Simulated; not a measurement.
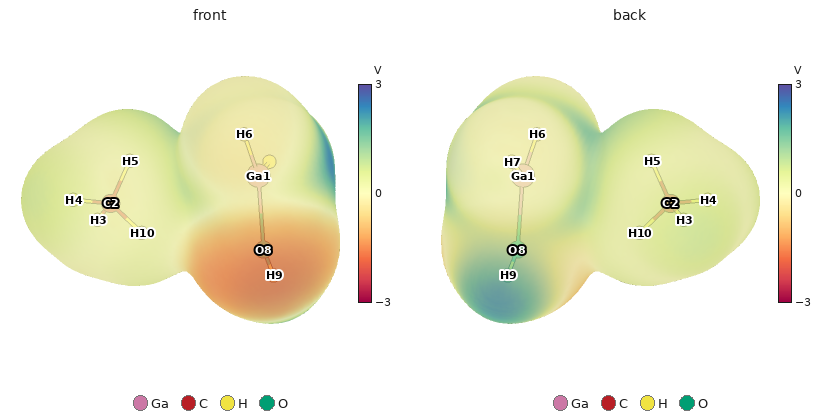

Figure 1: GaH$_{3}$O···CH$_{4}$. The electrostatic potential painted on the density surface at 0.002 e/bohr³, seen from the front and from behind; the colour scale runs from red (negative) to blue (positive).

Level of theory: RKS PBE/def2-mTZVP.

```csv
atom,x (Å),y (Å),z (Å)
Ga,-0.0418,-0.4485,-0.6742
C,-0.0030,-0.1804,2.8593
H,-0.9791,-0.1458,3.3586
H,0.7969,-0.1361,3.6089
H,0.0904,0.6873,2.1908
H,1.4187,0.1199,-0.7313
H,-1.4191,0.3016,-0.8456
O,-0.0790,-2.2451,-0.4070
H,-0.9845,-2.6071,-0.3939
H,0.0864,-1.1170,2.2924
```

Q: Describe the electrostatic potential map.

A: The most negative region (about −1.6 V) lies over O8, the most positive (about +2.3 V) over Ga1. O8 is a likely acceptor of a hydrogen bond.

Time and hardware: the PBE/def2-mTZVP relaxation behind this (10 atoms in its input) took 35 s of wall time on 2 threads of AMD EPYC (Zen 3), with a peak memory of 0.19 GiB. The host was shared with other jobs. The program was a development build.
